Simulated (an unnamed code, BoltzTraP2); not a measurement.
# Band extrema and thermoelectric coefficients of LiAgH2 (invented, CuAu-ordered zincblende type)

How do electrons and holes move in LiAgH2 (invented, CuAu-ordered zincblende type)? Find the band edges, their curvature and the transport coefficients against doping.

Program: the unnamed code. Level of theory: DFT LDA, scalar-relativistic, plane waves, PAW. Results are calculated unless marked as measured.

**1. The starting structure**

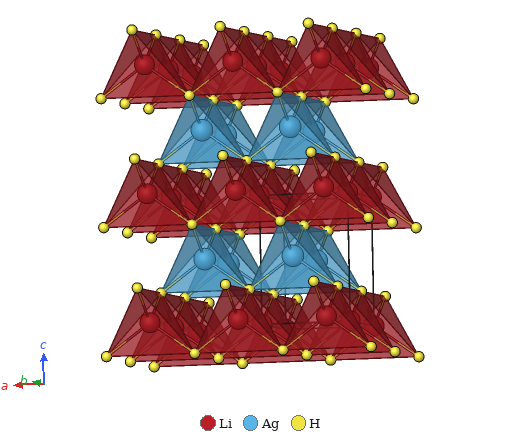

The cell as given, from a free direction (lithium red, silver blue, hydrogen yellow). 2×2×2 cells are drawn. Some periodic images of atoms are drawn too.

**2. A first look on a coarse mesh**

A cheap first run: it tells metal from semiconductor and sets the mesh and the occupations of what follows.

input.yaml

```yaml
crystal:
  lattice:
    - [3.11934, 0.0, 0.0]
    - [0.0, 3.11934, 0.0]
    - [0.0, 0.0, 4.41142]
  atoms:
    - { symbol: Li, position: [0.0, 0.0, 0.0] }
    - { symbol: Ag, position: [0.5, 0.5, 0.5] }
    - { symbol: H, position: [0.0, 0.5, 0.25] }
    - { symbol: H, position: [0.5, 0.0, 0.75] }
kpoints:
  mp_grid: { grid: [6, 6, 4] }
hamiltonian:
  xc: lda
scf:
  occupations: { method: gaussian, width: 0.1 }
output:
  forces: true
  stress: true
  eigenvalues: true
```

The run is started by

```
dft run input.yaml --threads 2 --pin off --max-ram 5120MiB --backend cpu --events-out ev --progress --plain --runs-dir out
```

Numbers of over 12 decimals in the logs are rounded to 6 here.

The log of the run:

```text
Engine: dft, aarch64-unknown-linux-gnu
Pseudopotentials: kind: paw
Pseudopotential: Li, paw, valence charge 3, recommended cutoff 420 eV (normal), Li.paw
Pseudopotential: Ag, paw, valence charge 19, recommended cutoff 420 eV (normal), Ag.paw
Pseudopotential: H, paw, valence charge 1, recommended cutoff 420 eV (normal), H.paw
Functional definition: SPW92
  exchange = slater_x
  correlation = pw_c
Crystal: 4 atoms, lattice volume = 42.924 Å³
Basis set: ecut = 420 eV, 855 PW (Γ)
Bands: 16, of which v1, the nominal top of the filled ones, is band 12 counted from 1 (11 counted from 0)
Symmetry: 8 space group operations
Space group: P-4m2 (ITA 115), of the structure as read, at distance tolerance 3.5e-5 Å
k-points: 30 of 144 (time reversal used)
Non-local potential: Li, projectors of the file, l = 0: 3, l = 1: 2, l = 2: 1
Non-local potential: Ag, projectors of the file, l = 0: 3, l = 1: 2, l = 2: 2, l = 3: 1
Non-local potential: H, projectors of the file, l = 0: 2, l = 1: 1
PAW form: soft (Blöchl's): semilocal exchange-correlation on the pseudo side does not see the compensation charge
PAW frozen core: Ag, regenerated for the run's functional, and the local potential with it (the file was generated under x = pbe(κ = 0.804, μ = 0.219515), c = pbe(β = 0.066725))
PAW one-centre angular grid: Li, 110 points (default); XC on 64 Gauss nodes
PAW one-centre angular grid: Ag, 590 points (default); XC on 64 Gauss nodes
PAW one-centre angular grid: H, 110 points (default); XC on 64 Gauss nodes
Initial density: superposition of atomic densities (neutral atoms: chi_scale 0, normalization atom), corrected by the library's trained network
Initial wavefunctions: pseudopotential atomic-orbital guess
Functional: x = slater, c = lda
SCF iter   1: F=—  HF=-7691.629069 eV  |F-HF|=—  |Δ(HF+E_count)|=         —  Δρ=1.37e-2  dr2=6.13e-2  ethr=1.77e-3  ⟨swp⟩=4.0  Hψ=2037  notcnv=0
preconditioner: auto → none  [insulator: Δε(μ)=0.857 eV  Ē_g=10.031 eV  σ=0.100 eV  W_gap=1.00  n_scr=14 (ndim 8)  ℏωp=21.2 eV  f_vac=0.000  D(μ)=0.00/eV (n_scr^D=0)  ε∞_Penn≈5.5]
SCF iter   2: F=—  HF=-7691.610510 eV  |F-HF|=—  |Δ(HF+E_count)|=   1.86e-2  Δρ=6.52e-3  dr2=1.52e-2  ethr=2.55e-4  ⟨swp⟩=2.2  Hψ=1032  notcnv=0
SCF iter   3: F=—  HF=-7691.606443 eV  |F-HF|=—  |Δ(HF+E_count)|=   4.07e-3  Δρ=2.89e-3  dr2=3.21e-3  ethr=6.32e-5  ⟨swp⟩=2.2  Hψ=780  notcnv=0
SCF iter   4: F=—  HF=-7691.605596 eV  |F-HF|=—  |Δ(HF+E_count)|=   8.47e-4  Δρ=1.23e-3  dr2=5.03e-4  ethr=1.34e-5  ⟨swp⟩=2.0  Hψ=712  notcnv=0
SCF iter   5: F=—  HF=-7691.605442 eV  |F-HF|=—  |Δ(HF+E_count)|=   1.54e-4  Δρ=2.82e-4  dr2=2.62e-5  ethr=2.10e-6  ⟨swp⟩=2.8  Hψ=738  notcnv=0
SCF iter   6: F=—  HF=-7691.605435 eV  |F-HF|=—  |Δ(HF+E_count)|=   7.14e-6  Δρ=3.46e-5  dr2=3.36e-7  ethr=1.09e-7  ⟨swp⟩=2.5  Hψ=708  notcnv=0
SCF iter   7: F=-7691.605435 eV  HF=-7691.605435 eV  |F-HF|=5.18e-11  |Δ(HF+E_count)|=   6.13e-8  Δρ=1.52e-6  dr2=4.05e-10  ethr=4.17e-10  ⟨swp⟩=4.8  Hψ=1829  notcnv=0
SCF 1 converged in 7 iterations: F = -7691.605435 eV  dr2 = 4.05e-10
  greatest PAW one-centre occupation: 1.002 electrons in one spin orbital (limit 2), on the Ag atom at site 1 (counted from 0), in its partial waves of l = 0
SCF converged after 7 iterations
Free energy (F): -7691.605435 eV
Harris-Foulkes:  -7691.605435 eV  (|F-HF|=5.18e-11)
Internal energy: -7691.605435 eV  (E = F + TS)
E sigma→0 (E₀):  -7691.605435 eV
Fermi energy:    6.713643 eV
--- Per-component energies (eV) ---
  E_band       = -496.657824
  E_kinetic    = 573.752871
  E_local      = -3503.453090  (includes V_loc(G=0)·N_el)
  E_nonlocal   = 56.075459
  E_hartree    = 1536.258928
  E_xc         = -211.111653
  E_vxc        = -270.391763  (∫ρ·V_xc dr)
  E_paw        = -3789.395096  (= ΣΔE_a)
  E_vpaw       = -425.157516  (= ΣTr[D̂ρ^β])
  E_aug_tail   = -0.001927  (compensation charges beyond the density's cutoff)
  E_ewald      = -2354.455735
  E_core_change = 0.724807  (= ΣΔE_core)
  E_smearing   = -0.000000  (= −TS)
  E_closure    = 0.000000  (closes the sum)
  Σ components = -7691.605435   (vs F -7691.605435, Δ=0.00e0)
--- Forces (eV/Å), atoms counted from 1 ---
  atom   1  Li     0.00000000     0.00000000     0.00000000
  atom   2  Ag     0.00000000     0.00000000     0.00000000
  atom   3  H      0.00000000     0.00000000     0.22153898
  atom   4  H      0.00000000     0.00000000    -0.22153898
  max |Σ_I F_I| component: 4.47e-19 eV/Å
--- Stress (GPa, compression-positive) ---
       -5.718056       0.000000      -0.000000
        0.000000      -5.718056       0.000000
       -0.000000       0.000000      -5.192088
  P = ⅓ Tr σ = -5.5427 GPa (-55.427 kbar)
--- Band table (eV; the first three rows and the last of 30) ---
  k-point 0: bands = [... 8 lower, 2.9838, 2.9838, 3.4238, 4.8666, 11.6129, 14.8558, 14.8558, 15.2103]
  k-point 1: bands = [... 8 lower, 2.9604, 2.9604, 3.4245, 3.9975, 12.3997, 14.8427, 15.4824, 15.4824]
  k-point 2: bands = [... 8 lower, 2.9373, 2.9373, 2.9602, 3.4253, 12.6858, 15.2113, 16.9735, 16.9735]
  k-point 29: bands = [... 8 lower, 3.1624, 3.7658, 6.1102, 6.1102, 10.9601, 10.9601, 11.1400, 11.5789]
```

It took 0.99 s on 2 threads of Arm Neoverse V2, shared host; peak memory 0.29 GiB.

A gap read on the k-mesh alone can miss the band edges.

This step gave:

| Property | Result |
| --- | --- |
| free energy | -7691.6054 eV |
| pressure | -5.543 GPa |
| energy per atom | -1922.9014 eV |
| volume per atom | 10.73 Å³ |
| VBM k | 0.3333, 0.3333, 0.25 |
| CBM k | 0, -0.5, -0.5 |
| gap on the ground-state mesh | 0.9638 eV |
| direct gap on the ground-state mesh | 2.443 eV |

Force by atom:

| atom | x (eV/Å) | y (eV/Å) | z (eV/Å) | size |
| --- | --- | --- | --- | --- |
| Li1 | 0.000 | 0.000 | 0.000 | 0.000 |
| Ag2 | 0.000 | 0.000 | 0.000 | 0.000 |
| H3 | 0.000 | 0.000 | 0.222 | 0.222 |
| H4 | 0.000 | 0.000 | -0.222 | 0.222 |

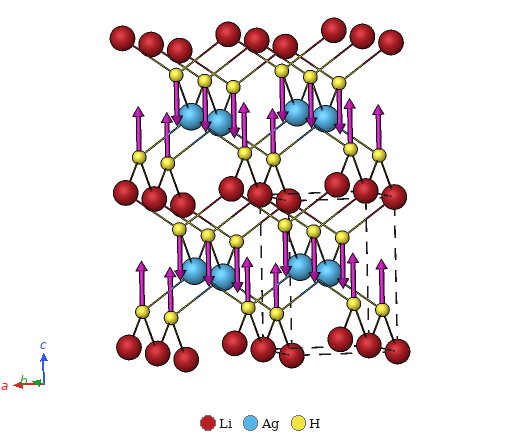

Force as arrows, the longest 0.222 eV/Å. 2×2×2 cells are drawn. Some periodic images of atoms are drawn too.

The cell starts stretched (-5.5 GPa), and the mesh shows a gap of 0.96 eV.

**3. Relaxing the structure**

Band edges move by tens of meV for each per cent of volume, so cell and ions are relaxed before anything is read from the bands.

input.yaml, the sections that differ from step 2:

```yaml
kpoints:
  mp_grid: { grid: [10, 10, 6] }
scf:
  occupations: { method: gaussian, width: 0.02 }
relax:
  adjacent_minimum: "off"
  f_tol: 0.005
  max_steps: 80
  cell: { stress_tol: 0.05 }
# crystal, hamiltonian, output: as in step 2
```

The log of the run:

```text
[...]
Crystal: 4 atoms, lattice volume = 42.924 Å³
Basis set: ecut = 420 eV, 855 PW (Γ)
Bands: 16, of which v1, the nominal top of the filled ones, is band 12 counted from 1 (11 counted from 0)
Symmetry: 8 space group operations
[...]
k-points: 84 of 600 (time reversal used)
[...]
SCF iter   1: F=—  HF=-7691.631167 eV  |F-HF|=—  |Δ(HF+E_count)|=         —  Δρ=1.37e-2  dr2=6.20e-2  ethr=1.77e-3  ⟨swp⟩=4.6  Hψ=5967  notcnv=0
[...]
SCF iter   7: F=-7691.607318 eV  HF=-7691.607318 eV  |F-HF|=6.91e-11  |Δ(HF+E_count)|=   7.49e-8  Δρ=1.62e-6  dr2=4.63e-10  ethr=4.17e-10  ⟨swp⟩=4.8  Hψ=5210  notcnv=0
SCF 1 converged in 7 iterations: F = -7691.607318 eV  dr2 = 4.63e-10
[...]
relax step   1: F+E_penalty+E_count = -7691.60731790 eV  Δ(F+E_penalty+E_count) = +0.000e0 eV  max|allowed force component| = 2.162e-1 eV/Å  Δτ_max = 0.0000 Å  P = -5.563 GPa  Ω = 42.924 Å³  (7 SCF iters, dr2 threshold 1.00e-7 eV, accepted)
Crystal: 4 atoms, lattice volume = 38.160 Å³
Basis set: ecut = 420 eV, 715 PW (Γ)
[...]
iter 1 solved again at ethr=7.44e-4 eV; its pass at ethr=3.10e-3 eV (dr2=1.79e-1 eV) is discarded
[...]
SCF iter   6: F=-7691.684918 eV  HF=-7691.684918 eV  |F-HF|=6.85e-8  |Δ(HF+E_count)|=   1.24e-7  Δρ=1.57e-5  dr2=1.14e-7  ethr=1.67e-9  ⟨swp⟩=5.0  Hψ=5659  notcnv=0
SCF 2 converged in 6 iterations: F = -7691.684918 eV  dr2 = 1.14e-7
relax step   2: F+E_penalty+E_count = -7691.68491782 eV  Δ(F+E_penalty+E_count) = -7.760e-2 eV  max|allowed force component| = 1.766e-1 eV/Å  Δτ_max = 0.0186 Å  P = +1.411 GPa  Ω = 38.160 Å³  energy of the carried Pulay correction = +2.704e-3 eV  (6 SCF iters, dr2 threshold 4.00e-7 eV, accepted)
Crystal: 4 atoms, lattice volume = 38.687 Å³
Basis set: ecut = 420 eV, 727 PW (Γ)
[...]
SCF iter   5: F=-7691.691269 eV  HF=-7691.691269 eV  |F-HF|=5.92e-9  |Δ(HF+E_count)|=   6.97e-7  Δρ=1.92e-5  dr2=4.82e-8  ethr=1.67e-9  ⟨swp⟩=3.1  Hψ=4849  notcnv=0
SCF 3 converged in 5 iterations: F = -7691.691269 eV  dr2 = 4.82e-8
relax step   3: F+E_penalty+E_count = -7691.69126859 eV  Δ(F+E_penalty+E_count) = -6.351e-3 eV  max|allowed force component| = 3.741e-3 eV/Å  Δτ_max = 0.0284 Å  P = -0.254 GPa  Ω = 38.687 Å³  energy of the carried Pulay correction = +2.390e-3 eV  (5 SCF iters, dr2 threshold 4.00e-7 eV, accepted)
[...]
relax step   4: F+E_penalty+E_count = -7691.69151166 eV  Δ(F+E_penalty+E_count) = -2.431e-4 eV  max|allowed force component| = 1.280e-4 eV/Å  Δτ_max = 0.0020 Å  P = -0.001 GPa  Ω = 38.516 Å³  energy of the carried Pulay correction = +2.491e-3 eV  (4 SCF iters, dr2 threshold 2.08e-7 eV, accepted)
[...]
relax step   5: F+E_penalty+E_count = -7691.68942694 eV  Δ(F+E_penalty+E_count) = +2.085e-3 eV  max|allowed force component| = 1.846e-4 eV/Å  Δτ_max = 0.0000 Å  P = -0.033 GPa  Ω = 38.516 Å³  stress off target by 5.14e-2 GPa  SCF on the basis re-selected at this cell (its energy is not comparable with the rows above)  (6 SCF iters)
[...]
relax step   6: F+E_penalty+E_count = -7691.68944988 eV  Δ(F+E_penalty+E_count) = -2.294e-5 eV  max|allowed force component| = 4.470e-4 eV/Å  Δτ_max = 0.0003 Å  P = +0.006 GPa  Ω = 38.492 Å³  energy of the carried Pulay correction = +1.484e-5 eV  (4 SCF iters, dr2 threshold 6.61e-9 eV, accepted)
[...]
SCF iter   4: F=-7691.689431 eV  HF=-7691.689431 eV  |F-HF|=9.09e-13  |Δ(HF+E_count)|=  1.80e-10  Δρ=1.28e-7  dr2=2.10e-12  ethr=1.00e-12  ⟨swp⟩=2.9  Hψ=5213  notcnv=0
SCF 7 converged in 4 iterations: F = -7691.689431 eV  dr2 = 2.10e-12
relax step   7: F+E_penalty+E_count = -7691.68943139 eV  Δ(F+E_penalty+E_count) = +1.849e-5 eV  max|allowed force component| = 4.489e-4 eV/Å  Δτ_max = 0.0000 Å  P = +0.006 GPa  Ω = 38.492 Å³  stress off target by 2.21e-2 GPa  SCF on the basis re-selected at this cell (its energy is not comparable with the rows above)  (4 SCF iters)
[...]
SCF converged after 4 iterations
Free energy (F): -7691.689431 eV
[...]
Internal energy: -7691.689431 eV  (E = F + TS)
E sigma→0 (E₀):  -7691.689431 eV
Fermi energy:    8.154066 eV
[...]
--- Forces (eV/Å), atoms counted from 1 ---
  atom   1  Li    -0.00000000     0.00000000     0.00000000
  atom   2  Ag    -0.00000000     0.00000000     0.00000000
  atom   3  H      0.00000000    -0.00000000    -0.00044890
  atom   4  H      0.00000000    -0.00000000     0.00044890
  max |Σ_I F_I| component: 7.63e-16 eV/Å
--- Stress (GPa, compression-positive) ---
       -0.002409      -0.000000      -0.000000
       -0.000000      -0.002409       0.000000
       -0.000000       0.000000       0.022119
  P = ⅓ Tr σ = 0.0058 GPa (0.058 kbar)
--- Band table (eV; the first three rows and the last of 84) ---
  k-point 0: bands = [... 8 lower, 4.0893, 4.0893, 4.6069, 5.9579, 13.3131, 16.5976, 16.5976, 17.0761]
  k-point 1: bands = [... 8 lower, 4.0747, 4.0747, 4.6074, 5.4976, 13.7764, 16.5934, 16.9067, 16.9067]
  k-point 2: bands = [... 8 lower, 4.0459, 4.0459, 4.5784, 4.6083, 14.2634, 16.8460, 17.7973, 17.7973]
  k-point 83: bands = [... 8 lower, 4.2960, 5.0270, 7.4799, 7.4799, 12.4210, 12.4210, 12.5637, 13.6479]
--- Relaxed structure (5 steps of the walk, 5 accepted, 2 SCFs on fresh bases) ---
  F+E_penalty+E_count = -7691.68943139 eV   max|allowed force component| = 4.489e-4 eV/Å   (the final SCF, on the basis selected at the relaxed cell)
  cell:  # Å, volume = 38.4921 Å³
    - [3.004781, 0.0, 0]
    - [0.0, 3.004781, 0.0]
    - [0, 0.0, 4.263298]
  atoms:
    - { symbol: Li, position: [0, 0.0, -1.996895025058762e-19] }
    - { symbol: Ag, position: [0.5, 0.5, 0.5] }
    - { symbol: H, position: [0, 0.5, 0.247274] }
    - { symbol: H, position: [0.5, 0.0, 0.752726] }
```

The job ended after 17 s (2 threads; peak memory 0.37 GiB; 33 s of CPU time).

Step by step:

| step | energy less that of the first step (eV) | largest force component (eV/Å) | pressure (GPa) | volume (Å³) |
| --- | --- | --- | --- | --- |
| 1 | 0.0000 | 0.2162 | -5.56 | 42.92 |
| 2 | -0.0776 | 0.1766 | 1.41 | 38.16 |
| 3 | -0.0840 | 0.0037 | -0.25 | 38.69 |
| 4 | -0.0842 | 0.0001 | 0.00 | 38.52 |
| 5* | -0.0821 | 0.0002 | -0.03 | 38.52 |
| 6 | -0.0821 | 0.0004 | 0.01 | 38.49 |
| 7* | -0.0821 | 0.0004 | 0.01 | 38.49 |

Relaxation steps marked * repeat the geometry before them on a plane-wave basis chosen anew for their cell, so energy and pressure can jump there.

The run keeps the 8 symmetry operations that it works with, so distortions that break them were not tested.

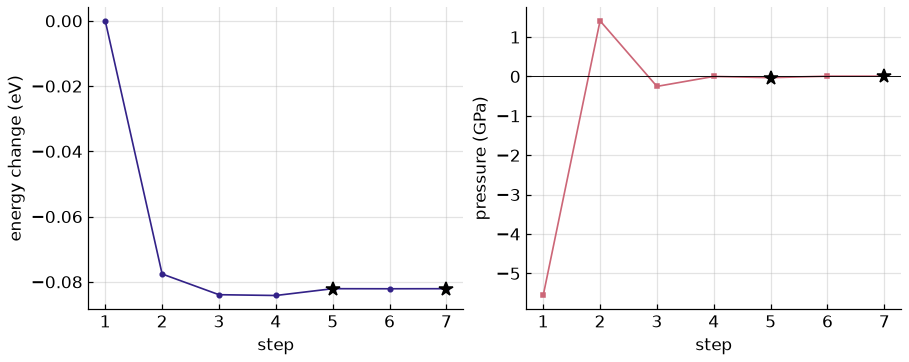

Energy and pressure along the relaxation. Stars mark steps on a basis chosen anew.

| conventional cell, symmetrised | before | after | change |
| --- | --- | --- | --- |
| a (Å) | 3.119 | 3.005 | -3.7 % |
| b (Å) | 3.119 | 3.005 | -3.7 % |
| c (Å) | 4.411 | 4.263 | -3.4 % |
| volume (Å³/atom) | 10.73 | 9.62 | -10.3 % |

The atoms that moved most (Å, as changes of fractional coordinates times the final cell):

| atom | dx | dy | dz | length |
| --- | --- | --- | --- | --- |
| H4 | 0.000 | 0.000 | 0.012 | 0.012 |
| H3 | 0.000 | 0.000 | -0.012 | 0.012 |

Final coordinates:

```xyz
4
Lattice="3.0048 0.0000 0.0000 0.0000 3.0048 0.0000 0.0000 0.0000 4.2633" Properties=species:S:1:pos:R:3 pbc="T T T"
Li    0.0000    0.0000    0.0000
Ag    1.5024    1.5024    2.1316
H     0.0000    1.5024    1.0542
H     1.5024    0.0000    3.2091
```

This step gave:

- free energy: -7691.6894 eV
- pressure: 0.005767 GPa
- energy per atom: -1922.9224 eV
- volume per atom: 9.623 Å³
- VBM k: 0.3, 0.3, 0
- gap on the ground-state mesh: 0.8279 eV
- direct gap on the ground-state mesh: 2.593 eV

The relaxation ends with a largest force component of 4.5e-4 eV/Å and a pressure of 0.01 GPa.

**4. Relaxing the structure**

This relaxation starts from the cell in which the run before ended, with a plane-wave basis chosen for that cell.

input.yaml, the sections that differ from step 3:

```yaml
crystal:
  lattice:
    - [3.0047806582, 0.0, 0.0]
    - [0.0, 3.0047806582, 0.0]
    - [0.0, 0.0, 4.2632979333]
  atoms:
    - { symbol: Li, position: [0.0, 0.0, 0.0] }
    - { symbol: Ag, position: [0.5, 0.5, 0.5] }
    - { symbol: H, position: [0.0, 0.5, 0.2472738503] }
    - { symbol: H, position: [0.5, 0.0, 0.7527261497] }
# kpoints, hamiltonian, scf, output, relax: as in step 3
```

The log of the run:

```text
[...]
Crystal: 4 atoms, lattice volume = 38.492 Å³
Basis set: ecut = 420 eV, 727 PW (Γ)
Bands: 16, of which v1, the nominal top of the filled ones, is band 12 counted from 1 (11 counted from 0)
Symmetry: 8 space group operations
[...]
k-points: 84 of 600 (time reversal used)
[...]
--- Relaxed structure (1 steps of the walk, 1 accepted, 1 SCFs on fresh bases) ---
[...]
cell:  # Å, volume = 38.4921 Å³
    - [3.0047806582, 0.0, 0.0]
    - [0.0, 3.0047806582, 0.0]
    - [0.0, 0.0, 4.2632979333]
  atoms:
    - { symbol: Li, position: [0.0, 0.0, 0.0] }
    - { symbol: Ag, position: [0.5, 0.5, 0.5] }
    - { symbol: H, position: [0.0, 0.5, 0.2472738503] }
    - { symbol: H, position: [0.5, 0.0, 0.7527261497] }
[key lines of the parts left out:]
SCF converged after 4 iterations
Free energy (F): -7691.689431 eV
Fermi energy:    8.154066 eV
P = ⅓ Tr σ = 0.0058 GPa (0.058 kbar)
```

Run time: 4.7 s. Hardware: 2 threads; peak memory 0.36 GiB; 9.1 s of CPU time.

Little changed from the start: no atom moved by 0.005 Å and no cell edge by 0.1 %.

Numbers from this step:

```yaml
pressure: 0.005764 GPa
```

(Part 1 of 3 ends here.)

[Launcher and loader lines and one remark on files are left out of these logs.]

[Logs are printed without paths, hosts, clocks, repeated set-up lines and the standing remarks that a program may print on its own settings, such as how far it seeks lower states.]

[Hosts, paths, dates, database ids (printed as entryN), source tags and the programs' standing remarks are cut or masked in the printed files.]
